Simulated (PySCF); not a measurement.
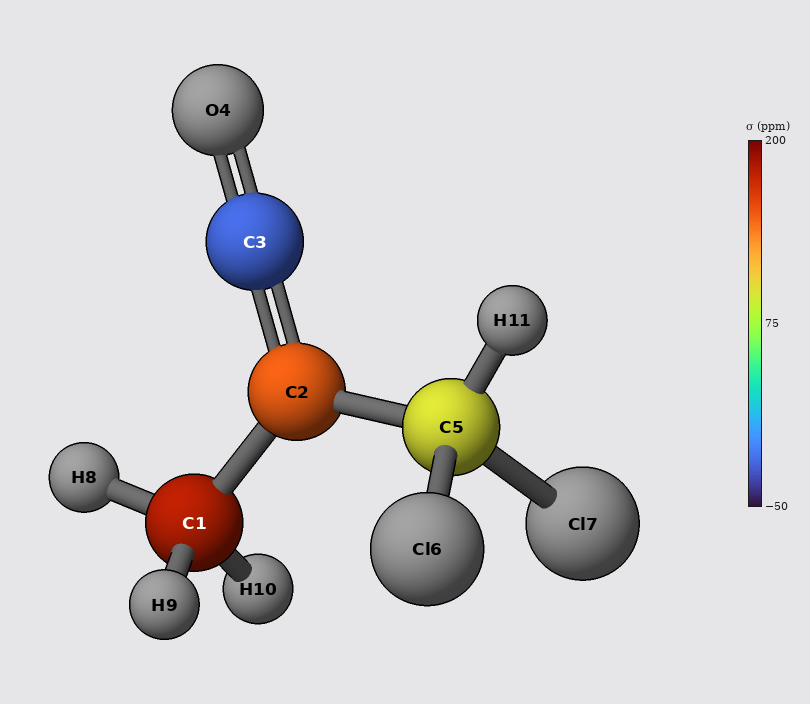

Atoms are coloured by their isotropic NMR shieldings (C only, the others grey). The geometry was computed by an optimisation with PBE0-D3(BJ)/def2-SVP. No frequency run is at hand to confirm it as a minimum. Properties computed with GIAO PBE0/pcSseg-1 NMR shielding, non-relativistic, IEF-PCM benzene (PySCF 2.14.0).

**Which C atom is the most shielded (lowest chemical shift)?**

C1 (177.6 ppm).

**Which C atom is the least shielded (highest chemical shift)?**

C3 (−17.8 ppm).

**How wide is the range of C shifts?**

195.4 ppm.

List the isotropic NMR shieldings of the C atoms.

```json
{"atom": "C1", "σ (ppm)": "177.6"}
{"atom": "C2", "σ (ppm)": "147.5"}
{"atom": "C3", "σ (ppm)": "−17.8"}
{"atom": "C5", "σ (ppm)": "97.2"}
```

Cost: the PBE0/pcSseg-1 NMR shielding run behind this (11 atoms in its input) needed 14 s of wall time on one thread (processor not recorded).
